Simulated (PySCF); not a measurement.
# Run report: GeNH₃, property calculation

GeNH₃, computed with HF/pcSseg-1, RHF, dispersion D3(0), SS(V)PE solvent ethanol (PySCF 2.14.0).

The geometry comes from this level: PBE0-D4/def2-TZVP.

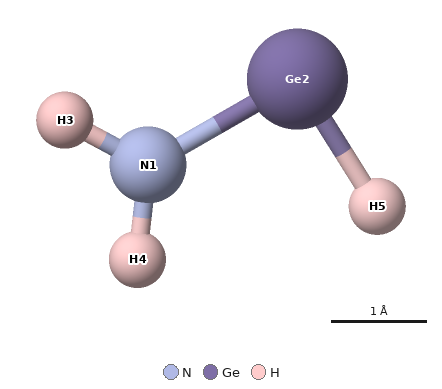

**Figure 1.** The structure as given in the input (ball-and-stick view, seen on its broad side; atoms are numbered from 1 in the order of the input). Sticks mark near contacts. Bond lengths as drawn: Ge–H 1.60 Å, Ge–N 1.82 Å and H–N 1.01 Å.

## Summary

```tsv
quantity	value
outcome	converged
total energy	−2131.324638 hartree
dispersion energy	−0.000723 hartree
solvation energy	−0.005079 hartree
basis functions	77
HOMO	−9.07 eV
LUMO	1.55 eV
dipole moment	1.66 D
hardware	1 thread of Intel Xeon (Granite Rapids), 64 GiB of memory available, shared host
wall time	23 s
peak memory	0.24 GiB
```

## Notes

Settings chosen away from the usual ones: tied set to false; solver set to EDIIS (from DIIS); guess set to huckel (from minao); cart set to true.

## The input (input.py)
```python
import numpy
from pyscf import gto, scf, lo, solvent

mol = gto.M(
    atom='''
N
Ge 1 1.81556
H 1 1.0075 2 121.87779
H 1 1.00715 3 112.4737 2 -179.99527
H 2 1.601587 1 92.63576 4 -0.0344
''',
    basis='pcsseg-1',
    max_memory=1860,
    charge=0,
    verbose=3,
    cart=True,
)

myscf = mol.RHF()
myscf = myscf.PCM()
myscf.with_solvent.method = 'SS(V)PE'
myscf.with_solvent.eps = 24.852  # ethanol
myscf.disp = 'd3zero'
myscf.init_guess = 'huckel'
myscf.DIIS = scf.EDIIS
myscf.kernel()

e_tot = myscf.e_tot
print('E(%s) = %.9f' % ('HF', e_tot))
dip = myscf.dip_moment()
pop, q = myscf.mulliken_pop()
quad = myscf.quad_moment()
occ = myscf.mo_coeff[:, myscf.mo_occ > 0]
iaos = lo.vec_lowdin(lo.iao.iao(mol, occ), myscf.get_ovlp())
c = iaos.T @ myscf.get_ovlp() @ occ
pop_iao, q_iao = scf.hf.mulliken_pop(lo.iao.reference_mol(mol), (c * myscf.mo_occ[myscf.mo_occ > 0]) @ c.T, numpy.eye(c.shape[0]), verbose=0)
print('IAO charges', numpy.round(q_iao, 4))
```

Command:
```bash
OMP_NUM_THREADS=1 python input.py
```

## The program's output
```
WARN: PCM is an experimental feature. It is still in testing.
Features and APIs may be changed in the future.

converged SCF energy = -2131.32463831682
E(HF) = -2131.324638317
Dipole moment(X, Y, Z, Debye): -1.65414,  0.00049,  0.11003
 ** Mulliken pop  **
pop of  0  N 1s           1.99657
pop of  0  N 2s           0.77447
pop of  0  N 3s           0.68319
pop of  0  N 2px          0.17566
pop of  0  N 2py          0.20524
pop of  0  N 2pz          0.16569
pop of  0  N 3px          0.64768
pop of  0  N 3py          0.69699
pop of  0  N 3pz          0.59919
pop of  0  N 4px          0.51543
pop of  0  N 4py          0.85110
pop of  0  N 4pz          0.40101
pop of  0  N 3dxx         0.03153
pop of  0  N 3dxy         0.00041
pop of  0  N 3dxz         0.00831
pop of  0  N 3dyy         0.00502
pop of  0  N 3dyz         0.00001
pop of  0  N 3dzz         0.02067
pop of  1 Ge 1s           1.99962
pop of  1 Ge 2s           2.01917
pop of  1 Ge 3s           1.64315
pop of  1 Ge 4s           0.54317
pop of  1 Ge 5s           0.53311
pop of  1 Ge 2px          0.72230
pop of  1 Ge 2py          0.72083
pop of  1 Ge 2pz          0.72248
pop of  1 Ge 3px          0.92117
pop of  1 Ge 3py          0.92082
pop of  1 Ge 3pz          0.92122
pop of  1 Ge 4px          0.43039
pop of  1 Ge 4py          0.43062
pop of  1 Ge 4pz          0.43056
pop of  1 Ge 5px          0.99887
pop of  1 Ge 5py          0.98167
pop of  1 Ge 5pz          1.00007
pop of  1 Ge 6px          0.90328
pop of  1 Ge 6py          0.91784
pop of  1 Ge 6pz          0.90228
pop of  1 Ge 7px          0.35268
pop of  1 Ge 7py          0.09797
pop of  1 Ge 7pz          0.41538
pop of  1 Ge 8px          0.21833
pop of  1 Ge 8py          0.12285
pop of  1 Ge 8pz          0.54137
pop of  1 Ge 3dxx         1.36428
pop of  1 Ge 3dxy         1.80733
pop of  1 Ge 3dxz         1.80535
pop of  1 Ge 3dyy         1.36256
pop of  1 Ge 3dyz         1.80447
pop of  1 Ge 3dzz         1.36332
pop of  1 Ge 4dxx         0.25465
pop of  1 Ge 4dxy         0.19799
pop of  1 Ge 4dxz         0.19550
pop of  1 Ge 4dyy         0.23379
pop of  1 Ge 4dyz         0.19491
pop of  1 Ge 4dzz         0.24529
pop of  1 Ge 5dxx         0.05167
pop of  1 Ge 5dxy         0.03098
pop of  1 Ge 5dxz         0.01079
pop of  1 Ge 5dyy         0.06076
pop of  1 Ge 5dyz         0.00055
pop of  1 Ge 5dzz         0.11271
pop of  2  H 1s           0.70393
pop of  2  H 2s           0.03505
pop of  2  H 2px          0.00929
pop of  2  H 2py          0.00863
pop of  2  H 2pz          0.01773
pop of  3  H 1s           0.70037
pop of  3  H 2s           0.03370
pop of  3  H 2px          0.01035
pop of  3  H 2py          0.00860
pop of  3  H 2pz          0.01691
pop of  4  H 1s           0.75864
pop of  4  H 2s           0.40411
pop of  4  H 2px          0.00042
pop of  4  H 2py          0.00019
pop of  4  H 2pz          0.00580
 ** Mulliken atomic charges  **
charge of    0N =     -0.77817
charge of    1Ge =      0.49189
charge of    2H =      0.22537
charge of    3H =      0.23007
charge of    4H =     -0.16916
Traceless quadrupole moment (Debye*A):

IAO charges [-0.7937  0.4442  0.2684  0.2689 -0.1878]
```

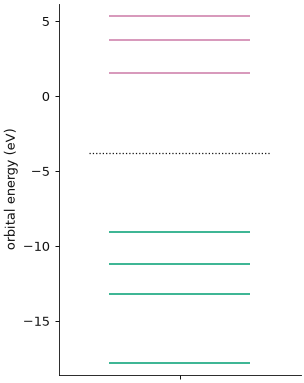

**Figure 2.** Orbital energies near the frontier; the dotted line parts filled from empty levels, and levels within 0.02 eV of each other stand side by side. Highest filled −9.07 eV, lowest empty 1.55 eV, 10.62 eV apart.
